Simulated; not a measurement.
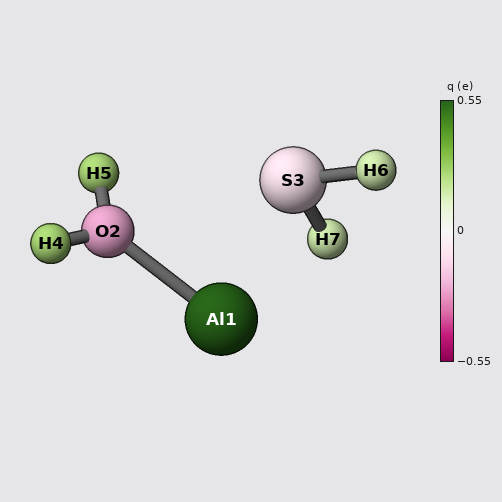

Atoms are coloured by their Mulliken charges. Charge +1, singlet. Computed geometry: PBE-D4/def2-SVP optimisation. No frequency run is at hand to confirm it as a minimum. Method: RKS PBE-D4/def2-SVP.

**Which atom carries the highest charge (most positive or least negative)?**

Al1 (0.54 e).

**And the lowest?**

O2 (−0.24 e).

Give the Mulliken charges atom by atom.

| atom | value (e) |
| --- | --- |
| Al1 | 0.54 |
| O2 | −0.24 |
| S3 | −0.09 |
| H4 | 0.24 |
| H5 | 0.24 |
| H6 | 0.16 |
| H7 | 0.16 |

Mulliken values depend strongly on the basis set and can even reverse the polarity of a bond.

Run time: the run behind this (7 atoms in its input) took 14 s of wall time on 2 threads of Arm Neoverse V2. The host was shared, and the program was a development build.
